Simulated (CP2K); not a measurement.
# GFN1-xTB run of CH4AlFS (SMILES F[CH]([AlH2])S)

What is the vertical ionisation energy of CH4AlFS at GFN1-xTB? 

Program for the calculation: CP2K 2026.2.

2 further runs of the same task are left out: 2 that didn't finish.

## 1. The molecule

The species is CH4AlFS (8 atoms), meant as a singlet with charge 0. SMILES: `F[CH]([AlH2])S`. The shape comes from a force field and isn't a relaxed structure. This is one conformer, not always the lowest.

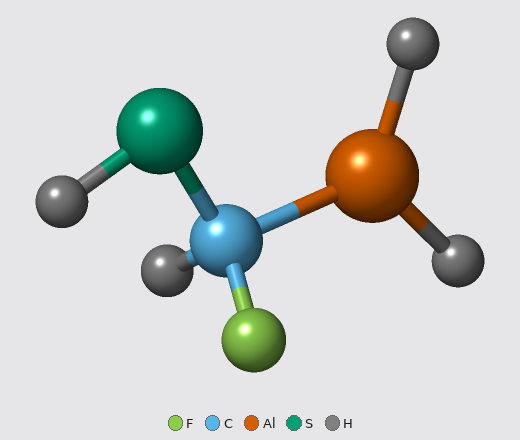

Viewed from a chosen angle; fluorine green, carbon blue, aluminium orange, sulfur teal, hydrogen grey.

## 2. The energy at GFN1-xTB

Contents of molecule.pdb:

```
HETATM    1 F    MOL A   1       0.889  -1.548   0.090  1.00  0.00           F
HETATM    2 C    MOL A   1      -0.048  -0.508  -0.283  1.00  0.00           C
HETATM    3 Al   MOL A   1       0.701   1.269   0.169  1.00  0.00          AL
HETATM    4 S    MOL A   1      -1.535  -0.718   0.607  1.00  0.00           S
HETATM    5 H    MOL A   1      -0.227  -0.557  -1.393  1.00  0.00           H
HETATM    6 H    MOL A   1      -0.028   2.247   1.202  1.00  0.00           H
HETATM    7 H    MOL A   1       2.146   1.726  -0.462  1.00  0.00           H
HETATM    8 H    MOL A   1      -1.805  -1.968   0.014  1.00  0.00           H
END
```

Contents of qs.inp:

```
&global
  project qs
  run_type ENERGY
  print_level MEDIUM
&end global
&force_eval
  method QS
  &dft
    &qs
      method XTB
      eps_default 1.0E-10
      &xtb
        gfn_type TBLITE
        &tblite
          method GFN1
        &end tblite
        check_atomic_charges F
      &end xtb
    &end qs
    &poisson
      periodic NONE
      poisson_solver ANALYTIC
    &end poisson
    &scf
      scf_guess ATOMIC
      eps_scf 1.0E-07
      max_scf 150
      added_mos 8
      &diagonalization
        algorithm STANDARD
      &end diagonalization
      &mixing
        method DIRECT_P_MIXING
        alpha 0.4
      &end mixing
      &smear ON
        method FERMI_DIRAC
        electronic_temperature [K] 300
      &end smear
    &end scf
    &print
      &moments
        periodic F
        reference COM
        max_moment 1
      &end moments
      &mo ON
        energies T
        occupation_numbers T
        ndigits 6
        &each
          qs_scf 0
        &end each
        add_last NUMERIC
      &end mo
      &hirshfeld OFF
      &end hirshfeld
    &end print
  &end dft
  &subsys
    &cell
      abc 14 14.2 12.6
      periodic NONE
    &end cell
    &topology
      coord_file_name molecule.pdb
      coord_file_format PDB
      conn_file_format OFF
      &center_coordinates
      &end center_coordinates
    &end topology
  &end subsys
&end force_eval
```

Run with:

```
$ OMP_NUM_THREADS=1 cp2k.psmp -i qs.inp -o qs.out
```

What it wrote:

```text
CP2K| version string:                                       CP2K version 2026.2
[...]
 GLOBAL| Method name                                                        CP2K
[...]
 GLOBAL| Run type                                                         ENERGY
[...]
                             - Atoms:                                          8
[...]
                             - Spherical basis functions:                     34
[...]
 Number of electrons:                                                         24
[...]
  *** SCF run converged in    11 steps ***
[...]
  Fermi energy:                                                -0.26592219734469
[...]
 TB_DIPOLE| Moment [Debye]         -1.59490513       0.70548886      -1.02833914
 TB_DIPOLE| Derivative [a.u.]       0.00000000       0.00000000       0.00000000
[...]
 ENERGY| Total FORCE_EVAL ( QS ) energy [hartree]            -14.358959784207826
[...]
```

Wall time 0.24 s (1 thread of Arm Neoverse V2, shared host).

## 3. The doublet cation at the same level

molecule.pdb is that of step 2.

Contents of qs.inp:

```
&GLOBAL
    PROJECT qs
    RUN_TYPE ENERGY
    PRINT_LEVEL MEDIUM
&END GLOBAL

&FORCE_EVAL
    METHOD Quickstep
    &DFT
        CHARGE 1
        MULTIPLICITY 2
        UKS T
        # Quickstep
        &QS
            METHOD XTB
            EPS_DEFAULT 1.0E-10
            &XTB
                GFN_TYPE TBLITE
                &TBLITE
                    METHOD GFN1
                &END TBLITE
                CHECK_ATOMIC_CHARGES F
            &END XTB
        &END QS
        # cluster boundary conditions
        &POISSON
            PERIODIC NONE
            POISSON_SOLVER ANALYTIC
        &END POISSON
        # SCF settings
        &SCF
            SCF_GUESS ATOMIC
            EPS_SCF 1.0E-07
            MAX_SCF 150
            ADDED_MOS 2
            &DIAGONALIZATION
                ALGORITHM STANDARD
            &END DIAGONALIZATION
            &MIXING
                METHOD DIRECT_P_MIXING
                ALPHA 0.4
            &END MIXING
            &SMEAR ON
                METHOD FERMI_DIRAC
                ELECTRONIC_TEMPERATURE [K] 300
            &END SMEAR
        &END SCF
        # extra output
        &PRINT
            &MOMENTS
                PERIODIC F
                REFERENCE COM
                MAX_MOMENT 1
            &END MOMENTS
            &MO ON
                ENERGIES T
                OCCUPATION_NUMBERS T
                NDIGITS 6
                &EACH
                    QS_SCF 0
                &END EACH
                ADD_LAST NUMERIC
            &END MO
            &HIRSHFELD OFF
            &END HIRSHFELD
        &END PRINT
    &END DFT
    &SUBSYS
        # vacuum box
        &CELL
            ABC [angstrom] 14 14.2 12.6
            PERIODIC NONE
        &END CELL
        &TOPOLOGY
            COORD_FILE_NAME molecule.pdb
            COORD_FILE_FORMAT PDB
            CONN_FILE_FORMAT OFF
            &CENTER_COORDINATES
            &END CENTER_COORDINATES
        &END TOPOLOGY
    &END SUBSYS
&END FORCE_EVAL
```

Run with:

```
$ OMP_NUM_THREADS=1 cp2k.psmp qs.inp > qs.out
```

What it wrote:

```text
CP2K| version string:                                       CP2K version 2026.2
[...]
 GLOBAL| Method name                                                        CP2K
[...]
 GLOBAL| Run type                                                         ENERGY
[...]
                             - Atoms:                                          8
[...]
                             - Spherical basis functions:                     34
[...]
 Number of electrons:                                                         12
[...]
  *** SCF run converged in    21 steps ***
[...]
  Fermi energy:                                                -0.64681548006260
[...]
 TB_DIPOLE| Moment [Debye]         -0.37532627       2.53355425      -2.06055216
 TB_DIPOLE| Derivative [a.u.]       0.00000000       0.00000000       0.00000000
[...]
 ENERGY| Total FORCE_EVAL ( QS ) energy [hartree]            -13.829408047326790
[...]
```

Wall time 0.26 s (1 thread of Arm Neoverse V2, shared host).

## 4. Summary of results

At GFN1-xTB:

| quantity | value |
| --- | --- |
| singlet CH4AlFS: total energy | -14.35896 Eh |
| singlet CH4AlFS: dipole moment (from atomic charges alone) | 2.02 D |
| singlet CH4AlFS: HOMO energy | -11.35 eV |
| singlet CH4AlFS: LUMO energy | -6.34 eV |
| singlet CH4AlFS: HOMO–LUMO gap | 5.01 eV |
| doublet cation: total energy | -13.82941 Eh |
| doublet cation: HOMO energy (highest over α and β) | -17.74 eV |
| doublet cation: LUMO energy (lowest over α and β) | -17.47 eV |
| vertical ionisation energy (to the doublet cation) | 14.410 eV |

The vertical ionisation energy comes to 14.41 eV (332 kcal/mol). No empirical shift is applied, and without it xTB methods put this difference several eV too high. The dipole (singlet CH4AlFS) comes from point charges on the atoms alone, without atomic dipoles, so it is partial.
